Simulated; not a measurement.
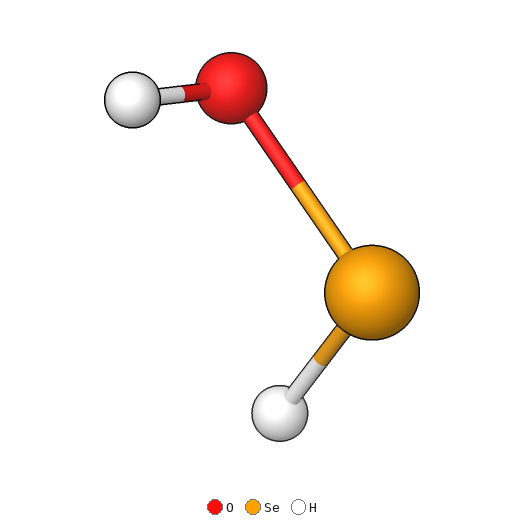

(Drawn from a calculation with the program.)

> Count the atoms of each element.

H2OSe, 4 atoms: 2 hydrogen, 1 oxygen and 1 selenium.

> How many sets of symmetry-equivalent atoms are there?

4: 1 O, 1 Se, 1 H, 1 H.

> Give the symmetry (Schoenflies symbol).

C1.

The run behind this (4 atoms in its input) needed 5.5 s (wall time) on 2 threads of Arm Neoverse V1. The host was shared, so the time is rough. The program was a development build.
